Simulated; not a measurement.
Geometry relaxation of Ta (part 1 of 2)

System: Ta (P6₃/mmc, 2 atoms in the cell).
Method: DFT, PBE, PAW with the program's default frozen-core files, scalar-relativistic, no spin polarisation.

The structure was built on a prototype by a generator; it need not be a known phase. It belongs to a series of runs on one base structure; here: hcp relaxed, PAW files. Figures and captions count atoms from 1; the log counts them from 0 in places.

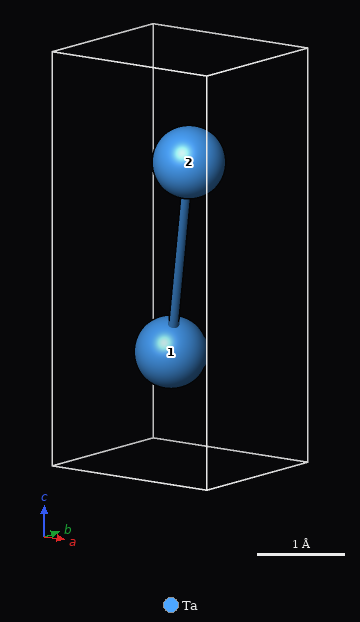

Figure 1. The structure as given in the input (ball-and-stick view of the cell of the calculation, seen slightly off an axis; atoms are numbered from 1 in the order of the input).

## The input
```yaml
crystal:
  lattice:
    - [2.966956471, 0.0, 0.0]
    - [-1.4834782355, 2.5694596758, 0.0]
    - [0.0, 0.0, 4.806469483]
  atoms:
    - { symbol: Ta, position: [0.3333333333, 0.6666666667, 0.25] }
    - { symbol: Ta, position: [0.6666666667, 0.3333333333, 0.75] }
kpoints:
  mp_grid: { grid: [16, 16, 9] }
scf:
  occupations: { method: fermi_dirac, width: 0.05 }
hamiltonian:
  xc: pbe
  pseudopotentials: { kind: paw }
output:
  forces: true
  stress: true
relax:
  f_tol: 0.005
  max_steps: 40
  cell: {}
```

Machine: 1 thread of Intel Xeon (Granite Rapids), 16 GiB of memory available, shared host.

Command:
```bash
dft run input.yaml --threads 1 --pin off --max-ram 3072MiB --backend cpu --events-out ev --progress --plain --runs-dir out
```

## What the program printed
```
Engine: dft, x86_64-unknown-linux-gnu
Pseudopotentials: kind: paw
Pseudopotential: Ta, paw, valence charge 13, recommended cutoff 420 eV (normal), Ta.paw
Functional definition: PBE
  parameter kappa = 0.804
  parameter beta = 0.06672455060314922
  exchange = pbe_x(kappa = kappa, mu = beta*pi^2/3)
  correlation = pbe_c(beta = beta)
Crystal: 2 atoms, lattice volume = 36.642 Å³
Basis set: ecut = 420 eV, 701 PW (Γ), exchange–correlation on 40×40×72 points (8 copies of the dense FFT grid, shifted against one another)
Bands: 17, of which v1, the nominal top of the filled ones, is band 13 counted from 1 (12 counted from 0)
Symmetry: 24 space group operations
Space group: P63/mmc (ITA 194), of the structure as read, at distance tolerance 3.3e-5 Å
k-points: 150 of 2304
Non-local potential: Ta, projectors of the file, l = 0: 3, l = 1: 2, l = 2: 2, l = 3: 1
PAW form: soft (Blöchl's): semilocal exchange-correlation on the pseudo side does not see the compensation charge
PAW one-centre angular grid: Ta, 590 points (default); XC on 64 Gauss nodes
Initial density: superposition of atomic densities (neutral atoms: chi_scale 0, normalization atom), corrected by the library's trained network
Initial wavefunctions: pseudopotential atomic-orbital guess
Functional: x = pbe(κ = 0.804, μ = 0.2195149727645171), c = pbe(β = 0.06672455060314922)
SCF iter   1: F=—  HF=-19863.843841 eV  |F-HF|=—  |Δ(HF+E_count)|=         —  Δρ=6.66e-3  dr2=1.11e-2  ethr=1.77e-3  ⟨swp⟩=5.5  Hψ=11212  notcnv=0
preconditioner: auto → none  [metal: Δε(μ)=0.012 eV  Ē_g=4.628 eV  σ=0.050 eV  W_gap=0.06  n_scr=8 (ndim 8)  ℏωp=19.4 eV  f_vac=0.000  D(μ)=2.69/eV (n_scr^D=34)  sad-step TF]
SCF iter   2: F=—  HF=-19863.842015 eV  |F-HF|=—  |Δ(HF+E_count)|=   1.83e-3  Δρ=3.90e-3  dr2=4.26e-3  ethr=4.25e-5  ⟨swp⟩=1.6  Hψ=4026  notcnv=0
SCF iter   3: F=—  HF=-19863.840934 eV  |F-HF|=—  |Δ(HF+E_count)|=   1.08e-3  Δρ=4.80e-4  dr2=5.17e-5  ethr=1.64e-5  ⟨swp⟩=2.0  Hψ=3317  notcnv=0
SCF iter   4: F=—  HF=-19863.840910 eV  |F-HF|=—  |Δ(HF+E_count)|=   2.44e-5  Δρ=1.12e-4  dr2=2.20e-6  ethr=1.99e-7  ⟨swp⟩=2.0  Hψ=4382  notcnv=0
iter 5 did not close the SCF: its close was put off for the readings that it lacked (scf_convergence_deferred on its scf_iter line)
SCF iter   5: F=-19863.840910 eV  HF=-19863.840910 eV  |F-HF|=3.46e-10  |Δ(HF+E_count)|=   9.91e-8  Δρ=1.52e-5  dr2=3.94e-8  ethr=8.47e-9  ⟨swp⟩=2.0  Hψ=4471  notcnv=0
SCF iter   6: F=-19863.840910 eV  HF=-19863.840910 eV  |F-HF|=3.27e-11  |Δ(HF+E_count)|=   7.01e-9  Δρ=3.79e-6  dr2=1.85e-9  ethr=1.52e-10  ⟨swp⟩=2.1  Hψ=9073  notcnv=0
SCF 1 converged in 6 iterations: F = -19863.840910 eV  dr2 = 1.85e-9
  greatest PAW one-centre occupation: 0.999 electrons in one spin orbital (limit 2), on the Ta atom at site 1 (counted from 0), in its partial waves of l = 0
relax step   1: F+E_penalty+E_count = -19863.84091003 eV  Δ(F+E_penalty+E_count) = +0.000e0 eV  max|allowed force component| = 0.000e0 eV/Å  Δτ_max = 0.0000 Å  P = +4.387 GPa  Ω = 36.642 Å³  (6 SCF iters, dr2 threshold 1.00e-7 eV, accepted)
Crystal: 2 atoms, lattice volume = 38.317 Å³
Basis set: ecut = 420 eV, 737 PW (Γ), exchange–correlation on 40×40×72 points (8 copies of the dense FFT grid, shifted against one another)
Initial density: handed on by an earlier stage of this run
Initial wavefunctions: those handed on with the density
iter 1 solved again at ethr=6.27e-5 eV; its pass at ethr=3.10e-3 eV (dr2=1.63e-2 eV) is discarded
SCF iter   1: F=—  HF=-19863.919938 eV  |F-HF|=—  |Δ(HF+E_count)|=         —  Δρ=6.68e-3  dr2=1.69e-2  ethr=6.27e-5  ⟨swp⟩=1.1  Hψ=17074  notcnv=0
preconditioner: auto → Kerker (q_TF=auto, 2.558 Å⁻¹)  [metal: Δε(μ)=0.005 eV  Ē_g=4.460 eV  σ=0.050 eV  W_gap=0.03  n_scr=10 (ndim 8)  ℏωp=19.0 eV  f_vac=0.000  D(μ)=2.69/eV (n_scr^D=34)]
SCF iter   2: F=—  HF=-19863.916520 eV  |F-HF|=—  |Δ(HF+E_count)|=   3.42e-3  Δρ=3.83e-3  dr2=5.83e-3  ethr=6.27e-5  ⟨swp⟩=1.0  Hψ=2550  notcnv=0
SCF iter   3: F=—  HF=-19863.914734 eV  |F-HF|=—  |Δ(HF+E_count)|=   1.79e-3  Δρ=4.08e-4  dr2=3.61e-5  ethr=2.24e-5  ⟨swp⟩=2.3  Hψ=3108  notcnv=0
SCF iter   4: F=—  HF=-19863.914745 eV  |F-HF|=—  |Δ(HF+E_count)|=   1.15e-5  Δρ=4.47e-5  dr2=3.65e-7  ethr=1.39e-7  ⟨swp⟩=2.7  Hψ=4655  notcnv=0
iter 5 did not close the SCF: its close was put off for the readings that it lacked (scf_convergence_deferred on its scf_iter line)
SCF iter   5: F=-19863.914745 eV  HF=-19863.914745 eV  |F-HF|=6.90e-9  |Δ(HF+E_count)|=   1.37e-7  Δρ=7.91e-6  dr2=7.84e-9  ethr=1.40e-9  ⟨swp⟩=2.2  Hψ=3759  notcnv=0
SCF iter   6: F=-19863.914745 eV  HF=-19863.914745 eV  |F-HF|=7.28e-11  |Δ(HF+E_count)|=   7.35e-9  Δρ=7.85e-7  dr2=9.96e-11  ethr=3.01e-11  ⟨swp⟩=1.7  Hψ=7273  notcnv=0
SCF 2 converged in 6 iterations: F = -19863.914745 eV  dr2 = 9.96e-11
relax step   2: F+E_penalty+E_count = -19863.91474519 eV  Δ(F+E_penalty+E_count) = -7.384e-2 eV  max|allowed force component| = 2.313e-18 eV/Å  Δτ_max = 0.0000 Å  P = -4.252 GPa  Ω = 38.317 Å³  energy of the carried Pulay correction = -5.873e-4 eV  (6 SCF iters, dr2 threshold 2.00e-7 eV, accepted)
Crystal: 2 atoms, lattice volume = 37.872 Å³
Basis set: ecut = 420 eV, 725 PW (Γ), exchange–correlation on 40×40×72 points (8 copies of the dense FFT grid, shifted against one another)
iter 1 solved again at ethr=3.68e-5 eV; its pass at ethr=3.10e-3 eV (dr2=9.57e-3 eV) is discarded
SCF iter   1: F=—  HF=-19863.950135 eV  |F-HF|=—  |Δ(HF+E_count)|=         —  Δρ=4.73e-3  dr2=1.01e-2  ethr=3.68e-5  ⟨swp⟩=1.1  Hψ=16643  notcnv=0
preconditioner: auto → Kerker (q_TF=auto, 2.563 Å⁻¹)  [metal: Δε(μ)=0.009 eV  Ē_g=4.518 eV  σ=0.050 eV  W_gap=0.04  n_scr=10 (ndim 8)  ℏωp=19.1 eV  f_vac=0.000  D(μ)=2.65/eV (n_scr^D=34)]
SCF iter   2: F=—  HF=-19863.947829 eV  |F-HF|=—  |Δ(HF+E_count)|=   2.31e-3  Δρ=2.73e-3  dr2=3.51e-3  ethr=3.68e-5  ⟨swp⟩=1.0  Hψ=2550  notcnv=0
SCF iter   3: F=—  HF=-19863.946618 eV  |F-HF|=—  |Δ(HF+E_count)|=   1.21e-3  Δρ=3.15e-4  dr2=2.07e-5  ethr=1.35e-5  ⟨swp⟩=2.2  Hψ=3170  notcnv=0
SCF iter   4: F=—  HF=-19863.946640 eV  |F-HF|=—  |Δ(HF+E_count)|=   2.16e-5  Δρ=3.71e-5  dr2=3.35e-7  ethr=7.98e-8  ⟨swp⟩=2.7  Hψ=4616  notcnv=0
iter 5 did not close the SCF: its close was put off for the readings that it lacked (scf_convergence_deferred on its scf_iter line)
SCF iter   5: F=-19863.946640 eV  HF=-19863.946640 eV  |F-HF|=1.71e-10  |Δ(HF+E_count)|=   6.32e-8  Δρ=7.13e-6  dr2=1.37e-8  ethr=1.29e-9  ⟨swp⟩=1.2  Hψ=2620  notcnv=0
SCF iter   6: F=-19863.946640 eV  HF=-19863.946640 eV  |F-HF|=2.11e-10  |Δ(HF+E_count)|=  7.06e-10  Δρ=1.18e-6  dr2=5.98e-10  ethr=5.27e-11  ⟨swp⟩=2.0  Hψ=7352  notcnv=0
SCF 3 converged in 6 iterations: F = -19863.946640 eV  dr2 = 5.98e-10
relax step   3: F+E_penalty+E_count = -19863.94663988 eV  Δ(F+E_penalty+E_count) = -3.189e-2 eV  max|allowed force component| = 1.388e-17 eV/Å  Δτ_max = 0.0000 Å  P = -1.980 GPa  Ω = 37.872 Å³  energy of the carried Pulay correction = -4.145e-4 eV  (6 SCF iters, dr2 threshold 2.00e-7 eV, accepted)
Crystal: 2 atoms, lattice volume = 37.477 Å³
iter 1 solved again at ethr=5.67e-7 eV; its pass at ethr=3.10e-3 eV (dr2=1.47e-4 eV) is discarded
SCF iter   1: F=—  HF=-19863.949376 eV  |F-HF|=—  |Δ(HF+E_count)|=         —  Δρ=6.42e-4  dr2=1.83e-4  ethr=5.67e-7  ⟨swp⟩=2.9  Hψ=17330  notcnv=0
preconditioner: auto → Kerker (q_TF=auto, 2.567 Å⁻¹)  [metal: Δε(μ)=0.011 eV  Ē_g=4.567 eV  σ=0.050 eV  W_gap=0.06  n_scr=10 (ndim 8)  ℏωp=19.2 eV  f_vac=0.000  D(μ)=2.63/eV (n_scr^D=34)]
SCF iter   2: F=—  HF=-19863.949362 eV  |F-HF|=—  |Δ(HF+E_count)|=   1.38e-5  Δρ=3.70e-4  dr2=6.36e-5  ethr=5.67e-7  ⟨swp⟩=1.0  Hψ=2556  notcnv=0
SCF iter   3: F=—  HF=-19863.949343 eV  |F-HF|=—  |Δ(HF+E_count)|=   1.96e-5  Δρ=4.51e-5  dr2=6.03e-7  ethr=2.45e-7  ⟨swp⟩=2.1  Hψ=3379  notcnv=0
iter 4 did not close the SCF: its close was put off for the readings that it lacked (scf_convergence_deferred on its scf_iter line)
SCF iter   4: F=-19863.949342 eV  HF=-19863.949342 eV  |F-HF|=6.29e-10  |Δ(HF+E_count)|=   4.86e-8  Δρ=5.89e-6  dr2=9.15e-9  ethr=2.32e-9  ⟨swp⟩=2.7  Hψ=4489  notcnv=0
iter 5 did not close the SCF: its close was put off for the readings that it lacked (scf_convergence_deferred on its scf_iter line)
SCF iter   5: F=-19863.949342 eV  HF=-19863.949342 eV  |F-HF|=4.73e-11  |Δ(HF+E_count)|=  1.67e-10  Δρ=1.22e-6  dr2=4.69e-10  ethr=3.52e-11  ⟨swp⟩=2.2  Hψ=3261  notcnv=0
SCF iter   6: F=-19863.949342 eV  HF=-19863.949342 eV  |F-HF|=7.28e-12  |Δ(HF+E_count)|=  1.82e-11  Δρ=2.25e-7  dr2=1.51e-11  ethr=1.80e-12  ⟨swp⟩=1.0  Hψ=6548  notcnv=0
SCF 4 converged in 6 iterations: F = -19863.949342 eV  dr2 = 1.51e-11
relax step   4: F+E_penalty+E_count = -19863.94934248 eV  Δ(F+E_penalty+E_count) = -2.703e-3 eV  max|allowed force component| = 1.561e-17 eV/Å  Δτ_max = 0.0000 Å  P = +0.000 GPa  Ω = 37.477 Å³  energy of the carried Pulay correction = -2.713e-4 eV  (6 SCF iters, dr2 threshold 2.00e-7 eV, accepted)
Crystal: 2 atoms, lattice volume = 37.472 Å³
iter 1 solved again at ethr=3.71e-8 eV; its pass at ethr=3.10e-3 eV (dr2=9.66e-6 eV) is discarded
SCF iter   1: F=—  HF=-19863.949363 eV  |F-HF|=—  |Δ(HF+E_count)|=         —  Δρ=1.93e-4  dr2=1.68e-5  ethr=3.71e-8  ⟨swp⟩=2.0  Hψ=15527  notcnv=0
preconditioner: auto → Kerker (q_TF=auto, 2.567 Å⁻¹)  [metal: Δε(μ)=0.006 eV  Ē_g=4.568 eV  σ=0.050 eV  W_gap=0.03  n_scr=10 (ndim 8)  ℏωp=19.2 eV  f_vac=0.000  D(μ)=2.61/eV (n_scr^D=34)]
SCF iter   2: F=—  HF=-19863.949377 eV  |F-HF|=—  |Δ(HF+E_count)|=   1.36e-5  Δρ=1.08e-4  dr2=5.50e-6  ethr=3.71e-8  ⟨swp⟩=1.2  Hψ=2617  notcnv=0
iter 3 did not close the SCF: its close was put off for the readings that it lacked (scf_convergence_deferred on its scf_iter line)
SCF iter   3: F=-19863.949375 eV  HF=-19863.949375 eV  |F-HF|=1.82e-8  |Δ(HF+E_count)|=   1.98e-6  Δρ=1.28e-5  dr2=5.58e-8  ethr=2.12e-8  ⟨swp⟩=2.3  Hψ=3145  notcnv=0
iter 4 did not close the SCF: its close was put off for the readings that it lacked (scf_convergence_deferred on its scf_iter line)
SCF iter   4: F=-19863.949375 eV  HF=-19863.949375 eV  |F-HF|=1.20e-10  |Δ(HF+E_count)|=   2.09e-8  Δρ=2.27e-6  dr2=1.01e-9  ethr=2.14e-10  ⟨swp⟩=2.1  Hψ=3356  notcnv=0
iter 5 did not close the SCF: its close was put off for the readings that it lacked (scf_convergence_deferred on its scf_iter line)
SCF iter   5: F=-19863.949375 eV  HF=-19863.949375 eV  |F-HF|=3.64e-12  |Δ(HF+E_count)|=  1.27e-10  Δρ=3.17e-7  dr2=2.73e-11  ethr=3.88e-12  ⟨swp⟩=2.3  Hψ=3831  notcnv=0
SCF iter   6: F=-19863.949375 eV  HF=-19863.949375 eV  |F-HF|=3.64e-12  |Δ(HF+E_count)|=  1.09e-11  Δρ=6.20e-8  dr2=1.16e-12  ethr=1.00e-12  ⟨swp⟩=1.0  Hψ=5700  notcnv=0
SCF 5 converged in 6 iterations: F = -19863.949375 eV  dr2 = 1.16e-12
relax step   5: F+E_penalty+E_count = -19863.94937498 eV  Δ(F+E_penalty+E_count) = -3.250e-5 eV  max|allowed force component| = 3.701e-17 eV/Å  Δτ_max = 0.0000 Å  P = +0.014 GPa  Ω = 37.472 Å³  energy of the carried Pulay correction = -2.698e-4 eV  (6 SCF iters, dr2 threshold 8.93e-8 eV, accepted)
Initial wavefunctions: pseudopotential atomic-orbital guess (no wavefunctions were taken with the density)
iter 1 solved again at ethr=1.23e-7 eV; its pass at ethr=3.10e-3 eV (dr2=3.20e-5 eV) is discarded
SCF iter   1: F=—  HF=-19863.950094 eV  |F-HF|=—  |Δ(HF+E_count)|=         —  Δρ=4.04e-4  dr2=2.20e-6  ethr=1.23e-7  ⟨swp⟩=3.0  Hψ=17668  notcnv=0
SCF iter   2: F=—  HF=-19863.950183 eV  |F-HF|=—  |Δ(HF+E_count)|=   8.88e-5  Δρ=2.07e-4  dr2=5.89e-7  ethr=8.45e-9  ⟨swp⟩=1.0  Hψ=2570  notcnv=0
SCF iter   3: F=—  HF=-19863.950208 eV  |F-HF|=—  |Δ(HF+E_count)|=   2.48e-5  Δρ=3.24e-6  dr2=8.62e-10  ethr=2.27e-9  ⟨swp⟩=2.5  Hψ=4370  notcnv=0
SCF iter   4: F=—  HF=-19863.950208 eV  |F-HF|=—  |Δ(HF+E_count)|=   1.83e-9  Δρ=3.82e-7  dr2=2.97e-11  ethr=3.32e-12  ⟨swp⟩=2.0  Hψ=4451  notcnv=0
iter 5 did not close the SCF: its close was put off for the readings that it lacked (scf_convergence_deferred on its scf_iter line)
SCF iter   5: F=-19863.950208 eV  HF=-19863.950208 eV  |F-HF|=1.09e-11  |Δ(HF+E_count)|=  7.28e-12  Δρ=8.24e-8  dr2=2.23e-12  ethr=1.00e-12  ⟨swp⟩=1.0  Hψ=2550  notcnv=0
iter 6 did not close the SCF: its close was put off for the readings that it lacked (scf_convergence_deferred on its scf_iter line)
SCF iter   6: F=-19863.950208 eV  HF=-19863.950208 eV  |F-HF|=1.09e-11  |Δ(HF+E_count)|=    0.00e0  Δρ=6.36e-9  dr2=9.91e-15  ethr=1.00e-12  ⟨swp⟩=1.0  Hψ=2550  notcnv=0
iter 7 did not close the SCF: its close was put off for the readings that it lacked (scf_convergence_deferred on its scf_iter line)
SCF iter   7: F=-19863.950208 eV  HF=-19863.950208 eV  |F-HF|=7.28e-12  |Δ(HF+E_count)|=  7.28e-12  Δρ=1.28e-9  dr2=4.89e-16  ethr=1.00e-12  ⟨swp⟩=1.0  Hψ=2550  notcnv=0
iter 8 did not close the SCF: its close was put off for the readings that it lacked (scf_convergence_deferred on its scf_iter line)
SCF iter   8: F=-19863.950208 eV  HF=-19863.950208 eV  |F-HF|=1.46e-11  |Δ(HF+E_count)|=  1.09e-11  Δρ=2.48e-10  dr2=2.07e-17  ethr=1.00e-12  ⟨swp⟩=1.0  Hψ=2550  notcnv=0
SCF iter   9: F=-19863.950208 eV  HF=-19863.950208 eV  |F-HF|=7.28e-12  |Δ(HF+E_count)|=  7.28e-12  Δρ=5.84e-11  dr2=5.97e-19  ethr=1.00e-12  ⟨swp⟩=2.0  Hψ=6262  notcnv=0
SCF 6 converged in 9 iterations: F = -19863.950208 eV  dr2 = 5.97e-19
```

Time and hardware: the run behind this (2 atoms in its input) took 17 s on one thread of Intel Xeon 6975P-C (Granite Rapids). The machine was shared, and the program was a development build.
